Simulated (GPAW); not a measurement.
# Si/Al(111): work function by functional and basis, part 2 of 2

How far do functional and basis move the work function of Si/Al(111)?

GPAW 26.7.0; GPAW, PAW setups; slab in vacuum, relaxation (the session's first sound run).

So far, upper work function (eV): step 2 (relaxing the atoms, PBE, GPAW) 4.60; step 3 (plane waves, PBE) 4.60; step 4 (self-consistent run: xc = "RPBE") 4.53; step 5 (self-consistent run: xc = "revPBE") 4.53.

### Step 6. OptPBE vdW: xc = "optPBE-vdW"

The same geometry under optPBE-vdW, to see how far the functional moves the levels against the vacuum (the van der Waals functionals take revPBE setups).

File run.py:

```python
import json
import numpy as np
from ase import Atoms
from gpaw import GPAW, PW

slab = Atoms(
    ['Al', 'Al', 'Al', 'Al', 'Si'],
    positions=[
        [0.00000, 0.00000, 9.00000],
        [1.43189, 0.82670, 11.33827],
        [2.86378, 1.65341, 13.67867],
        [0.00000, 0.00000, 16.02057],
        [1.43189, 0.82670, 18.19983]],
    cell=[[2.86378, 0.0, 0.0], [1.43189, 2.48011, 0.0], [0.0, 0.0, 26.80376]],
    pbc=[True, True, False])

slab.calc = GPAW(mode=PW(400), xc='optPBE-vdW', kpts={'size': (13, 13, 1), 'gamma': True},
                 occupations={'name': 'fermi-dirac', 'width': 0.1}, nbands='200%',
                 convergence={'density': 1e-05}, maxiter=200,
                 poissonsolver={'dipolelayer': 'xy'},
                 symmetry={'tolerance': 1e-3}, txt='slab.txt')
result = {}
energy = slab.get_potential_energy()
fermi = slab.calc.get_fermi_level()
v = slab.calc.get_electrostatic_potential().mean((0, 1)) - fermi
n = slab.calc.get_pseudo_density().mean((0, 1))
L = slab.cell[2, 2]
z = np.arange(len(v)) * L / len(v)
low, high = slab.positions[:, 2].min(), slab.positions[:, 2].max()
below, above = np.interp([low - 6.8, high + 6.8], z, v)
slopes = [np.interp(x, z, np.gradient(v, z)) for x in (low - 6.8, high + 6.8)]
eps = np.array([[slab.calc.get_eigenvalues(k, s) for k in range(len(slab.calc.get_ibz_k_points()))]
                for s in range(slab.calc.get_number_of_spins())]) - fermi
top, bottom = eps[eps < 0].max(), eps[eps > 0].min()
dipole = slab.get_dipole_moment()[2]
print(f'energy {energy:.4f} eV, Fermi level {fermi:.4f} eV, dipole {dipole:.5f} e A')
print(f'potential 6.8 A off the faces, from the Fermi level: lower {below:.4f} eV, upper {above:.4f} eV')
print(f'slope of the potential there: lower {slopes[0]:.5f}, upper {slopes[1]:.5f} eV/A')
print(f'nearest levels on the mesh: {top:.4f} and {bottom:.4f} eV')
print('magnetic moment', round(slab.get_magnetic_moment(), 3))
result.update(energy=energy, fermi=fermi, dipole=dipole, below=below, above=above, slopes=slopes, edges=[top, bottom],
              z=z.tolist(), v=v.tolist(), n=n.tolist(), positions=slab.positions.tolist(),
              forces=slab.get_forces(apply_constraint=False).tolist(), moments=slab.get_magnetic_moments().tolist())
json.dump(result, open('result.json', 'w'))
```

Run with:

```
$ OMP_NUM_THREADS=1 OPENBLAS_NUM_THREADS=1 python run.py
```

The log of the run:

```text
energy -44.4578 eV, Fermi level 0.6507 eV, dipole -0.02013 e A
potential 6.8 A off the faces, from the Fermi level: lower 4.2508 eV, upper 4.7624 eV
slope of the potential there: lower -0.00004, upper 0.00004 eV/A
nearest levels on the mesh: -0.0119 and 0.0779 eV
magnetic moment 0.0
```

Run time: 35 s. Hardware: 1 thread of Arm Neoverse V2, shared host; peak memory 0.32 GiB.

Numbers from this step:

```
dipole along the normal                    : -0.02013 e·Å
levels nearest the Fermi level on the mesh : -0.01186, 0.07790 eV from the Fermi level
upper work function                        : 4.762 eV
lower work function                        : 4.251 eV
```

The electrostatic potential energy of an electron (without an applied field's), less the Fermi level, planar mean oscillates, so the rows of the table below give means over windows of 2.36 Å about each position, cut where the curve ends. Its maxima inside the range that stand out by 2 % of the span (Å: eV): 10.2: -0.512, 12.5: -0.513, 14.9: -0.540, 17.2: -1.27. Its minima: 9.0: -15.8, 11.4: -15.9, 13.7: -15.8, 16.0: -15.9, 18.2: -18.5.

Table of electrostatic potential energy of an electron (without an applied field's), less the Fermi level, planar mean by z; means over each step:

```tsv
z (Å)	electrostatic potential energy of an electron (without an applied field's), less the Fermi level, planar mean (eV)
1.18	4.27
3.54	4.25
5.90	4.16
8.26	-4.85
10.62	-7.11
12.98	-7.11
15.34	-7.15
17.70	-8.35
20.06	3.30
22.42	4.76
24.78	4.76
```

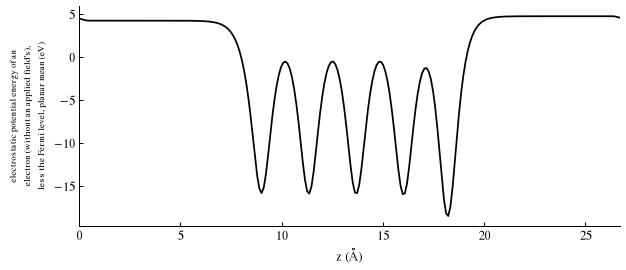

Electrostatic potential energy of an electron (without an applied field's), less the Fermi level, planar mean, plotted against z.

The upper face's work function is 4.762 eV, against 4.604 eV in the first plane-wave PBE run at this geometry.

### Step 7. Self-consistent run: xc = "vdW-DF2"

The same geometry under vdW-DF2, to see how far the functional moves the levels against the vacuum (the van der Waals functionals take revPBE setups).

run.py: that of step 6 with these lines changed.

```diff
@@ -16,3 +16,3 @@
 
-slab.calc = GPAW(mode=PW(400), xc='optPBE-vdW', kpts={'size': (13, 13, 1), 'gamma': True},
+slab.calc = GPAW(mode=PW(400), xc='vdW-DF2', kpts={'size': (13, 13, 1), 'gamma': True},
                  occupations={'name': 'fermi-dirac', 'width': 0.1}, nbands='200%',
```

The log of the run:

```text
energy -128.0853 eV, Fermi level 0.6076 eV, dipole -0.02064 e A
potential 6.8 A off the faces, from the Fermi level: lower 4.2934 eV, upper 4.8182 eV
slope of the potential there: lower -0.00022, upper 0.00012 eV/A
nearest levels on the mesh: -0.0254 and 0.0917 eV
magnetic moment 0.0
```

The job ended after 52 s (1 thread; peak memory 0.32 GiB).

Numbers from this step:

```
dipole along the normal                    : -0.02064 e·Å
levels nearest the Fermi level on the mesh : -0.02542, 0.09167 eV from the Fermi level
upper work function                        : 4.818 eV
lower work function                        : 4.293 eV
```

The electrostatic potential energy of an electron (without an applied field's), less the Fermi level, planar mean oscillates, so the rows of the table below give means over windows of 2.36 Å about each position, cut where the curve ends. Its maxima inside the range that stand out by 2 % of the span (Å: eV): 10.2: -0.502, 12.5: -0.497, 14.9: -0.529, 17.2: -1.30. Its minima: 9.0: -15.7, 11.4: -15.8, 13.7: -15.8, 16.0: -15.9, 18.2: -18.4.

The electrostatic potential energy of an electron (without an applied field's), less the Fermi level, planar mean by z; means over each step:

```tsv
z (Å)	electrostatic potential energy of an electron (without an applied field's), less the Fermi level, planar mean (eV)
1.18	4.31
3.54	4.29
5.90	4.19
8.26	-4.79
10.62	-7.06
12.98	-7.06
15.34	-7.11
17.70	-8.33
20.06	3.32
22.42	4.81
24.78	4.82
```

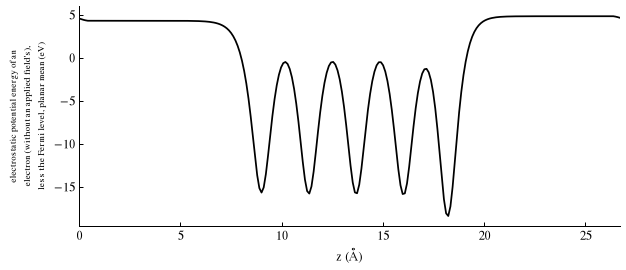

Electrostatic potential energy of an electron (without an applied field's), less the Fermi level, planar mean against z.

The upper face's work function is 4.818 eV, against 4.604 eV in the first plane-wave PBE run at this geometry.

### Step 8. Self-consistent run: xc = "LDA"

The same geometry under LDA, to see how far the functional moves the levels against the vacuum.

run.py: that of step 7 with these lines changed.

```diff
@@ -16,3 +16,3 @@
 
-slab.calc = GPAW(mode=PW(400), xc='vdW-DF2', kpts={'size': (13, 13, 1), 'gamma': True},
+slab.calc = GPAW(mode=PW(400), xc='LDA', kpts={'size': (13, 13, 1), 'gamma': True},
                  occupations={'name': 'fermi-dirac', 'width': 0.1}, nbands='200%',
```

The log of the run:

```text
energy -21.3792 eV, Fermi level 0.5315 eV, dipole -0.01891 e A
potential 6.8 A off the faces, from the Fermi level: lower 4.2975 eV, upper 4.7780 eV
slope of the potential there: lower -0.00004, upper 0.00004 eV/A
nearest levels on the mesh: -0.0200 and 0.0695 eV
magnetic moment 0.0
```

Run time: 25 s. Hardware: 1 thread; peak memory 0.19 GiB.

Numbers from this step:

```
dipole along the normal                    : -0.01891 e·Å
levels nearest the Fermi level on the mesh : -0.01997, 0.06951 eV from the Fermi level
upper work function                        : 4.778 eV
lower work function                        : 4.297 eV
```

The electrostatic potential energy of an electron (without an applied field's), less the Fermi level, planar mean oscillates, so the rows of the table below give means over windows of 2.36 Å about each position, cut where the curve ends. Its maxima inside the range that stand out by 2 % of the span (Å: eV): 10.2: -0.278, 12.5: -0.286, 14.9: -0.317, 17.2: -1.05. Its minima: 9.0: -15.6, 11.4: -15.6, 13.7: -15.6, 16.0: -15.7, 18.2: -18.3.

Electrostatic potential energy of an electron (without an applied field's), less the Fermi level, planar mean against z; means over each step:

```tsv
z (Å)	electrostatic potential energy of an electron (without an applied field's), less the Fermi level, planar mean (eV)
1.18	4.32
3.54	4.30
5.90	4.22
8.26	-4.68
10.62	-6.87
12.98	-6.87
15.34	-6.91
17.70	-8.15
20.06	3.36
22.42	4.78
24.78	4.78
```

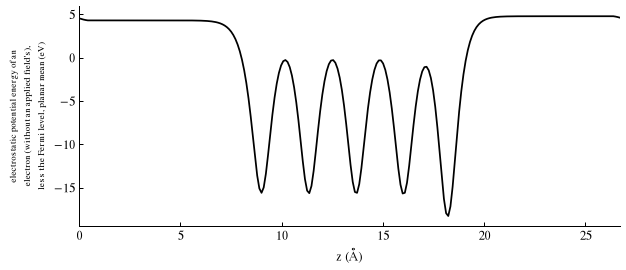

Electrostatic potential energy of an electron (without an applied field's), less the Fermi level, planar mean, plotted against z.

The upper face's work function is 4.778 eV, against 4.604 eV in the first plane-wave PBE run at this geometry.

### Step 9. Real-space grid: mode = "fd"

A real-space grid is a second complete basis, so it checks the plane-wave result.

run.py: that of step 8 with these lines changed.

```diff
@@ -3,3 +3,3 @@
 from ase import Atoms
-from gpaw import GPAW, PW
+from gpaw import GPAW
 
@@ -16,3 +16,3 @@
 
-slab.calc = GPAW(mode=PW(400), xc='LDA', kpts={'size': (13, 13, 1), 'gamma': True},
+slab.calc = GPAW(mode='fd', h=0.18, xc='PBE', kpts={'size': (13, 13, 1), 'gamma': True},
                  occupations={'name': 'fermi-dirac', 'width': 0.1}, nbands='200%',
```

The log of the run:

```text
energy -19.2128 eV, Fermi level -4.3685 eV, dipole -0.01845 e A
potential 6.8 A off the faces, from the Fermi level: lower 4.1334 eV, upper 4.6036 eV
slope of the potential there: lower -0.00001, upper 0.00000 eV/A
nearest levels on the mesh: -0.0127 and 0.0608 eV
magnetic moment 0.0
```

It took 61 s on 1 thread; peak memory 0.34 GiB.

Numbers from this step:

```
dipole along the normal                    : -0.01845 e·Å
levels nearest the Fermi level on the mesh : -0.01267, 0.06078 eV from the Fermi level
upper work function                        : 4.604 eV
lower work function                        : 4.133 eV
```

The upper face's work function is 4.604 eV, against 4.604 eV in the first plane-wave PBE run at this geometry.

### Step 10. Atomic orbitals: mode = "lcao"

Atom-centred orbitals end a few angstrom from the surface, which tests how much the density's tail matters.

run.py: that of step 9 with these lines changed.

```diff
@@ -16,4 +16,4 @@
 
-slab.calc = GPAW(mode='fd', h=0.18, xc='PBE', kpts={'size': (13, 13, 1), 'gamma': True},
-                 occupations={'name': 'fermi-dirac', 'width': 0.1}, nbands='200%',
+slab.calc = GPAW(mode='lcao', basis='dzp', h=0.18, xc='PBE', kpts={'size': (13, 13, 1), 'gamma': True},
+                 occupations={'name': 'fermi-dirac', 'width': 0.1}, nbands='120%',
                  convergence={'density': 1e-05}, maxiter=200,
```

The log of the run:

```text
energy -18.7688 eV, Fermi level -4.2863 eV, dipole -0.01778 e A
potential 6.8 A off the faces, from the Fermi level: lower 4.0598 eV, upper 4.5127 eV
slope of the potential there: lower 0.00000, upper 0.00000 eV/A
nearest levels on the mesh: -0.0544 and 0.0259 eV
magnetic moment 0.0
```

Run time: 4.2 min. Hardware: 1 thread; peak memory 0.25 GiB.

Numbers from this step:

```yaml
dipole_along_the_normal: -0.01778 e·Å
levels_nearest_the_fermi_level_on_the_mesh: -0.05440, 0.02585 eV from the Fermi level
upper_work_function: 4.513 eV
lower_work_function: 4.060 eV
```

The upper face's work function is 4.513 eV, against 4.604 eV in the first plane-wave PBE run at this geometry.

### Step 11. All levels side by side

Times are for 1 thread of Arm Neoverse V2, shared host. The runs compared:

```tsv
no.	run	upper work function (eV)	lower work function (eV)	time	memory (GiB)
1	pw	4.604	4.133	27 s	0.19
2	RPBE	4.535	4.060	27 s	0.19
3	revPBE	4.533	4.061	27 s	0.19
4	optPBE vdW	4.762	4.251	35 s	0.32
5	vdW DF2	4.818	4.293	52 s	0.32
6	LDA	4.778	4.297	25 s	0.19
7	fd	4.604	4.133	61 s	0.34
8	lcao	4.513	4.060	4.2 min	0.25
```

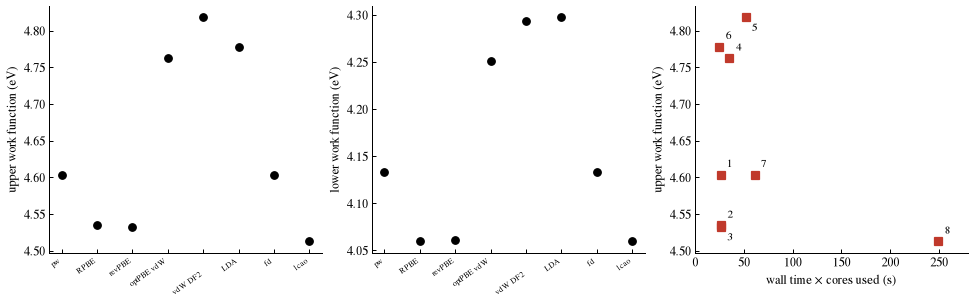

The series as plots; the last panel sets the first result against cost, with the runs numbered as in the table.

### Step 12. Side by side

Results and costs are gathered.

This step: comparison of work functions, dipole and cost (GPAW 26.7.0).

Ladder, by row:

```tsv
step	code	work function, upper (eV)	work function, lower (eV)	dipole (e Å)	wall time (s)	peak memory (GiB)	threads
pw	GPAW	4.604	4.133	-0.0185	26.62	0.19	1
RPBE	GPAW	4.535	4.06	-0.01869	26.83	0.19	1
revPBE	GPAW	4.533	4.061	-0.01857	26.65	0.19	1
optPBE-vdW	GPAW	4.762	4.251	-0.02013	35	0.32	1
vdW-DF2	GPAW	4.818	4.293	-0.02064	51.98	0.32	1
LDA	GPAW	4.778	4.297	-0.01891	24.66	0.19	1
fd	GPAW	4.604	4.133	-0.01845	61.25	0.34	1
lcao	GPAW	4.513	4.06	-0.01778	249.6	0.25	1
```

### Step 13. Outcome

```yaml
work_function_upper_and_lower_face: 4.604 and 4.133 eV
dipole_along_the_normal: -0.0185 e Å
```

What this shows: With plane waves and PBE the work function is 4.60 eV on the upper face and 4.13 eV on the lower. The two faces differ by 0.47 eV, the step that the slab's dipole makes (e p/(ε0 A) gives 0.47 eV), so the dipole layer is needed. Over the sound runs of the table the upper face's work function spans 4.513 (lcao) to 4.818 eV (vdW-DF2). The cell of 7.10 Å² holds one Si, started on one chosen site; other sites and coverages weren't tried. The in-plane lattice was kept as typed, which isn't the functional's own and leaves some strain; spin-orbit coupling and temperature are left out.

[Logs are printed without paths, hosts, clocks, repeated set-up lines and the standing remarks that a program may print on its own settings, such as how far it seeks lower states.]

[Hosts, paths, dates, database ids (printed as entryN), source tags and the programs' standing remarks are cut or masked in the printed files.]
